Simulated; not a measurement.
# LaP: Wannier-function calculation

The run: Wannier-function calculation of LaP (Pm-3m, 2 atoms in the cell). Method and program: DFT, PBE, plane waves, PAW, no spin polarisation.

The structure was built on a prototype by a generator. The geometry comes from this level: r2SCAN. Figures and captions count atoms from 1; the log counts them from 0 in places.

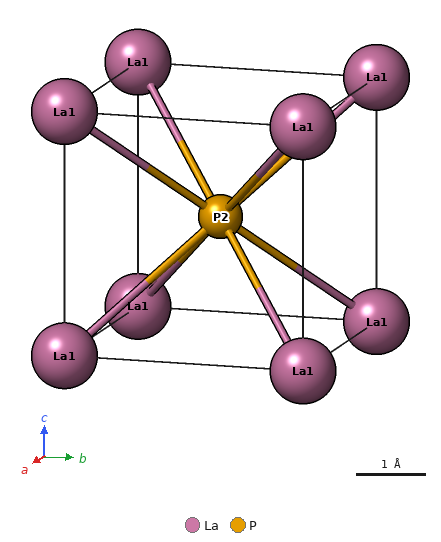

Fig. 1: The input geometry (ball-and-stick view of the cell of the calculation, seen slightly off an axis; atoms are numbered from 1 in the order of the input). An atom can appear more than once, as a periodic image.

**The input**
```yaml
crystal:
  lattice:
    - [3.6496601322, 0.0, 0.0]
    - [0.0, 3.6496601322, 0.0]
    - [0.0, 0.0, 3.6496601322]
  atoms:
    - { symbol: La, position: [0.0, 0.0, 0.0] }
    - { symbol: P, position: [0.5, 0.5, 0.5] }
kpoints:
  mp_grid: { grid: [6, 6, 6] }
  band_path:
    path:
      - [[0.0, 0.0, 0.0], [1.575858965491e-51, 0.5, 2.262556817047e-69], [0.5, 0.5, 2.638505880839e-35], [0.0, 0.0, 0.0], [0.5, 0.5, 0.5], [1.575858965491e-51, 0.5, 2.262556817047e-69]]
      - [[0.5, 0.5, 0.5], [0.5, 0.5, 2.638505880839e-35]]
    npoints: 10
hamiltonian:
  xc: pbe
scf:
  occupations: { method: fermi_dirac, width: 0.02 }
  n_extra_bands: 6
output:
  forces: false
  stress: false
  eigenvalues: true
  wannier:
    kmesh: [2, 2, 2]
    projections: [{ species: P, l: p, shell: 3 }]
    minimise: true
    write_hr: true
    conv_tol: 1.0e-08
    max_iter: 1000
```

**File wannier.win**
```
! dft wannier90 interface
! projections by site (counted from 0) and shell: 1 3P
! states of the run's bands (counted from 1): combinations of 6-10
! their least projectability: 0.7417
num_bands = 3
num_wann  = 3
num_iter  = 2000
conv_tol = 1e-8
conv_window = 5
guiding_centres = true
write_hr = true

begin unit_cell_cart
Ang
             3.6496601322                      0.0                      0.0
                      0.0             3.6496601322                      0.0
                      0.0                      0.0             3.6496601322
end unit_cell_cart

begin atoms_frac
La                       0.0                      0.0                      0.0
P                        0.5                      0.5                      0.5
end atoms_frac

mp_grid = 2 2 2
```

Hardware: 4 threads of Arm Neoverse V2, 24 GiB of memory available, shared host.

Launched with:
```bash
dft run input.yaml --threads 4 --pin off --max-ram 3686MiB --backend cpu --events-out ev --progress --plain --runs-dir out
```

**Log**
```
La: projections on atomic orbitals take those of the free atom [Kr 4d10] 4f0 5s2 5p6 5d1 6s2, of charge +0.00 (hamiltonian.pseudopotentials.projection_atoms); the dataset's partial waves leave at most 1.9e-5 of an orbital's norm unspanned inside its sphere
scf.n_extra_bands = 6 over 8 filled bands (N_el = 16.0): the run solves 14 bands
Engine: dft, aarch64-unknown-linux-gnu
Pseudopotentials: kind: paw
Pseudopotential: La, paw, valence charge 11, recommended cutoff 420 eV (normal), La.paw
Pseudopotential: P, paw, valence charge 5, recommended cutoff 420 eV (normal), P.paw
Functional definition: PBE
  parameter kappa = 0.804
  parameter beta = 0.06672455060314922
  exchange = pbe_x(kappa = kappa, mu = beta*pi^2/3)
  correlation = pbe_c(beta = beta)
Crystal: 2 atoms, lattice volume = 48.614 Å³
Basis set: ecut = 420 eV, 949 PW (Γ)
Bands: 14, of which v1, the nominal top of the filled ones, is band 8 counted from 1 (7 counted from 0)
Symmetry: 48 space group operations
Space group: Pm-3m (ITA 221), of the structure as read, at distance tolerance 3.6e-5 Å
k-points: 20 of 216
Non-local potential: La, projectors of the file, l = 0: 3, l = 1: 2, l = 2: 2, l = 3: 3
Non-local potential: P, projectors of the file, l = 0: 2, l = 1: 2, l = 2: 2
PAW form: soft (Blöchl's): semilocal exchange-correlation on the pseudo side does not see the compensation charge
PAW one-centre angular grid: La, 590 points (default); XC on 64 Gauss nodes
PAW one-centre angular grid: P, 110 points (default); XC on 64 Gauss nodes
Initial density: superposition of atomic densities (neutral atoms: chi_scale 0, normalization atom), corrected by the library's trained network
Initial wavefunctions: pseudopotential atomic-orbital guess
Functional: x = pbe(κ = 0.804, μ = 0.2195149727645171), c = pbe(β = 0.06672455060314922)
SCF iter   1: F=—  HF=-7008.202473 eV  |F-HF|=—  |Δ(HF+E_count)|=         —  Δρ=6.54e-3  dr2=4.01e-2  ethr=1.77e-3  ⟨swp⟩=6.0  Hψ=1440  notcnv=0
preconditioner: auto → none  [insulator: Δε(μ)=0.111 eV  Ē_g=11.039 eV  σ=0.020 eV  W_gap=0.85  n_scr=6 (ndim 8)  ℏωp=19.9 eV  f_vac=0.000  D(μ)=0.97/eV (n_scr^D=6)  ε∞_Penn≈4.3]
SCF iter   2: F=—  HF=-7008.200889 eV  |F-HF|=—  |Δ(HF+E_count)|=   1.58e-3  Δρ=5.14e-3  dr2=2.67e-2  ethr=2.51e-4  ⟨swp⟩=2.2  Hψ=600  notcnv=0  defer=24
SCF iter   3: F=—  HF=-7008.195405 eV  |F-HF|=—  |Δ(HF+E_count)|=   5.48e-3  Δρ=1.94e-3  dr2=2.12e-3  ethr=1.67e-4  ⟨swp⟩=2.4  Hψ=436  notcnv=0  defer=24
SCF iter   4: F=—  HF=-7008.195660 eV  |F-HF|=—  |Δ(HF+E_count)|=   2.55e-4  Δρ=3.84e-4  dr2=4.94e-5  ethr=1.33e-5  ⟨swp⟩=2.1  Hψ=409  notcnv=0  defer=24
SCF iter   5: F=—  HF=-7008.195702 eV  |F-HF|=—  |Δ(HF+E_count)|=   4.19e-5  Δρ=9.13e-5  dr2=5.11e-6  ethr=3.09e-7  ⟨swp⟩=2.5  Hψ=428  notcnv=0  defer=24
SCF iter   6: F=—  HF=-7008.195703 eV  |F-HF|=—  |Δ(HF+E_count)|=   1.73e-6  Δρ=1.85e-5  dr2=2.92e-7  ethr=3.20e-8  ⟨swp⟩=2.1  Hψ=346  notcnv=0  defer=24
SCF iter   7: F=-7008.195703 eV  HF=-7008.195703 eV  |F-HF|=1.61e-9  |Δ(HF+E_count)|=   5.80e-8  Δρ=2.33e-6  dr2=3.16e-9  ethr=6.25e-10  ⟨swp⟩=6.3  Hψ=1088  notcnv=0
SCF 1 converged in 7 iterations: F = -7008.195703 eV  dr2 = 3.16e-9
  greatest PAW one-centre occupation: 0.971 electrons in one spin orbital (limit 2), on the La atom at site 0 (counted from 0), in its partial waves of l = 0
```

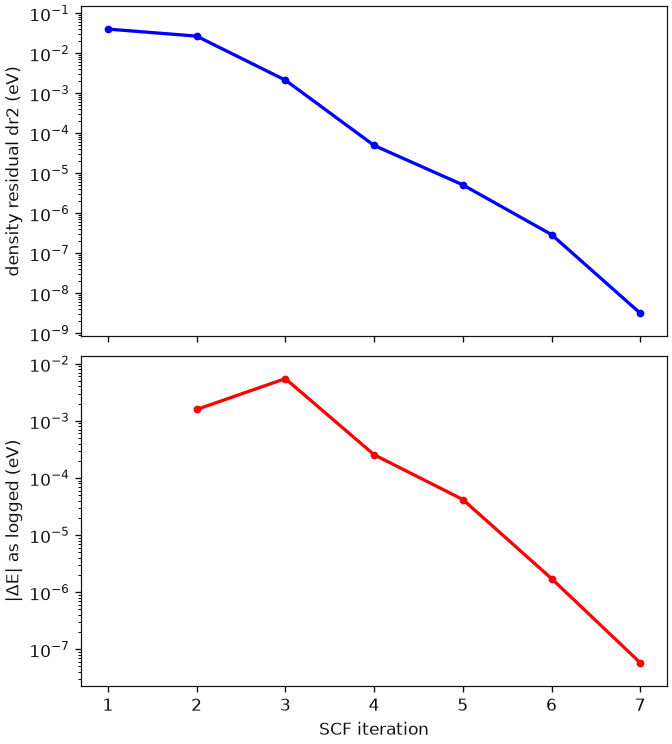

Fig. 2: Convergence of the self-consistent field: density residual dr2 and size of the energy change against the SCF iteration. The residual falls at every step.

```
NSCF: frozen V_eff on 62 k-points
NSCF: frozen V_eff on 6 k-points
the Wannier pass solved 6 of the 8 points of its mesh, and has the states at the others by symmetry: states obtained by the crystal's operations at points that were solved too leave a residual of 2.08e-13 eV (read by the count's bands and the next), within 1.11e-5 eV
NSCF: frozen V_eff on 6 k-points
the Wannier pass solved 6 of the 8 points of its mesh, and has the states at the others by symmetry: states obtained by the crystal's operations at points that were solved too leave a residual of 2.09e-13 eV (read by the count's bands and the next), within 1.11e-5 eV
SCF converged after 7 iterations
Free energy (F): -7008.195703 eV
Harris-Foulkes:  -7008.195703 eV  (|F-HF|=1.61e-9)
Internal energy: -7008.192890 eV  (E = F + TS)
E sigma→0 (E₀):  -7008.194297 eV
Entropy (-TS):   -0.002813 eV (-1.407 meV/atom)
Fermi energy:    11.157285 eV
--- Per-component energies (eV) ---
  E_band       = -11.388618
  E_kinetic    = 261.895349
  E_local      = -320.429907  (includes V_loc(G=0)·N_el)
  E_nonlocal   = 130.905029
  E_hartree    = 98.756827
  E_xc         = -201.178093
  E_vxc        = -208.838296  (∫ρ·V_xc dr)
  E_paw        = -5986.923408  (= ΣΔE_a)
  E_vpaw       = -72.434476  (= ΣTr[D̂ρ^β])
  E_aug_tail   = 0.000002  (compensation charges beyond the density's cutoff)
  E_ewald      = -991.218689
  E_smearing   = -0.002813  (= −TS)
  E_closure    = 0.000000  (closes the sum)
  Σ components = -7008.195703   (vs F -7008.195703, Δ=0.00e0)
--- Band table (eV; the first three rows and the last of 20) ---
  k-point 0: bands = ["-21.3383", "-4.6441", "-4.6441", "-4.6441", "1.1673", "10.4734", "10.4734", "11.4024", "11.4024", "11.4024", "13.4660", "13.4660", "13.4660", "13.7589"]
  k-point 1: bands = ["-21.3148", "-4.9682", "-4.6151", "-4.6151", "1.5382", "9.6340", "10.6665", "11.1373", "11.1373", "11.8872", "13.3802", "13.4603", "13.4603", "13.7126"]
  k-point 2: bands = ["-21.2672", "-5.5348", "-4.5562", "-4.5562", "2.3171", "7.9949", "10.6091", "10.6091", "11.1644", "13.0431", "13.1045", "13.4549", "13.4549", "13.6326"]
  k-point 19: bands = ["-21.0676", "-5.3101", "-5.3101", "-5.3101", "3.1768", "7.3431", "7.3431", "7.3431", "13.4897", "13.4897", "13.4897", "13.7991", "13.7991", "13.7991"]
Wannier search: line search 1 of at most 1000: gauge-dependent spread (as the search counts it) 0.0000000 Å², largest recent change 5.7e-19 Å² and fall left 4.1e-20 Å² against conv_tol 1.0e-8 Å², 0 stops escaped
```

**File wannier.spreads.toml**
```
omega_i_ang2 = 6.627754639835479
omega_d_ang2 = 0.000000000000000000006916502379022364
omega_od_ang2 = 0.000000000000000013560524305178212
omega_total_ang2 = 6.627754639835479
least_projectability = 0.7416511551005308
b_vectors_match_mmn = true
n_iter = 5
converged = true
rejected_fitted_steps = 0

[[wannier]]
r = [1.8248300660962034, 1.8248300660803831, 1.8248300660919772]
spread = 2.2092515446564533

[[wannier]]
r = [1.824830066083417, 1.824830066111766, 1.8248300660875665]
spread = 2.2092515456309894

[[wannier]]
r = [1.824830066094374, 1.8248300660851735, 1.8248300660772954]
spread = 2.2092515495480356

[[curvature_check]]
after_line_search = 5
omega_tilde_before_ang2 = 1.3567440807557235e-17
krylov_steps = 9
lowest_ritz_value_ang2 = 1.6426377646621455
residual_ang2 = 1.4523269100475935e-9
settled = true
outcome = "no-negative-curvature"
```

**Summary**

- outcome: converged
- space group (tolerance 0.01 Å): Pm-3m (221)
- electrons treated: 16
- free energy: −7008.1957 eV
- total spread of the Wannier functions: 6.628 Å²
- Fermi energy: 11.157 eV
- band gap: none (metallic)
- wall time: 0.77 s (CPU time 2.2 s)
- peak memory: 0.3 GiB

**Remarks**

Settings chosen away from the usual ones: mesh.
